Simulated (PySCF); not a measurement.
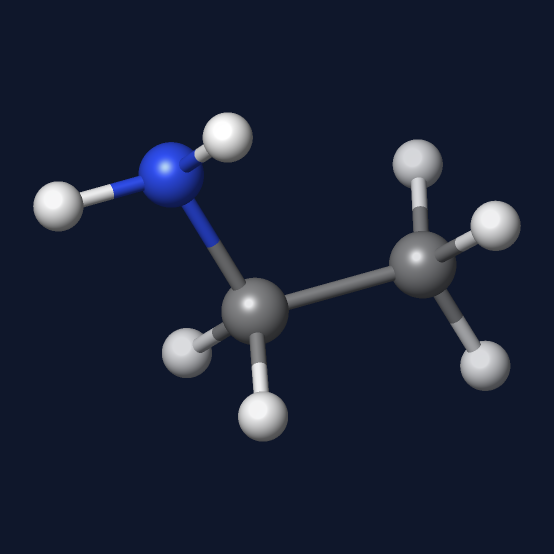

A ball-and-stick model of a molecule. Colours: carbon grey, nitrogen blue, hydrogen white.

Computed geometry: PBE0-D3(BJ)/def2-SVP optimisation. No frequency run is at hand to confirm it as a minimum.

Count the atoms of each element.

Answer. C2H7N, 10 atoms: 2 carbon, 7 hydrogen and 1 nitrogen.

How many atoms are distinct by symmetry?

Answer. 10: 1 C, 1 C, 1 N, 1 H, 1 H, 1 H, 1 H, 1 H, 1 H, 1 H.

How many bonds of each kind are drawn?

Answer. 5 C–H, 2 N–H, 1 C–C, 1 C–N.

Give the symmetry (Schoenflies symbol).

Answer. C1.

Cost: the PBE0-D3(BJ)/def2-SVP geometry optimisation behind this (10 atoms in its input) took 6.4 s on one thread (processor not recorded).
